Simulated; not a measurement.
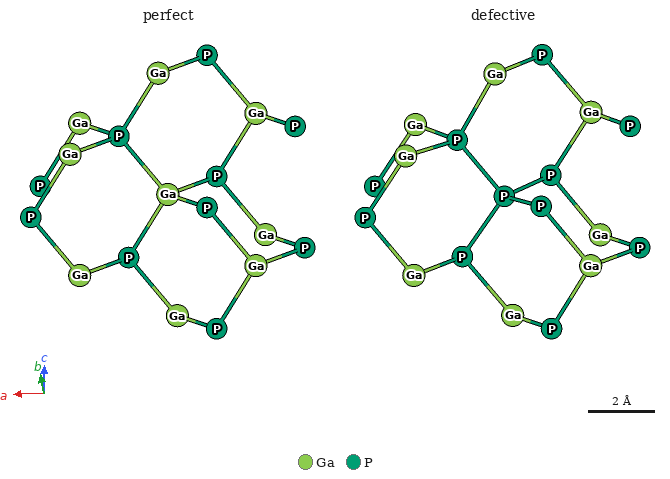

Left: perfect GaP. Right: the same region with one point defect, after relaxing the atoms in a supercell of 64 sites. A ball-and-stick model of the atoms within 4.6 Å of one point, in a slice 5.0 Å thick across the line of sight, seen from a free direction.

Level of theory: DFT, PBEsol, PAW, plane waves. Settings: plane-wave cutoff 420 eV; k-point mesh 1 × 1 × 1; mesh shifted by (0.25, 0.25, 0.25); collinear spin. Fermi-Dirac smearing of 0.01 eV. A uniform background neutralises the charged cell. The axes drawn are those of the host's conventional cell.

Question: What kind of defect was made?

Answer: A gallium atom is replaced by phosphorus.

The charge state of the cell is +1.

Question: What does the relaxation do around it?

Answer: In the host the Ga atom has 4 P at 2.35 Å; the P atom ends with 4 P at 2.28 to 2.33 Å. Of the host's atoms, a phosphorus atom moves furthest from its site, by 0.15 Å. The P atom itself moves 0.08 Å from where it was put. The cell's net moment is 1.00 μB.

Limits of the set-up: the cell is charged, on a uniform background, and energies carry no finite-size correction.

Run time: the PBEsol relaxation behind this (64 atoms in its input) took 5.8 s on one NVIDIA GB200 GPU, with 8 threads of Arm Neoverse V2. Launch command: `dft run in.yaml --threads 8 --pin off --max-ram 118750MiB --runs-dir r --events-out ev --progress --plain --backend cuda --devices 0, --max-vram 170GiB`. The machine was shared with other jobs. The program was a development build.
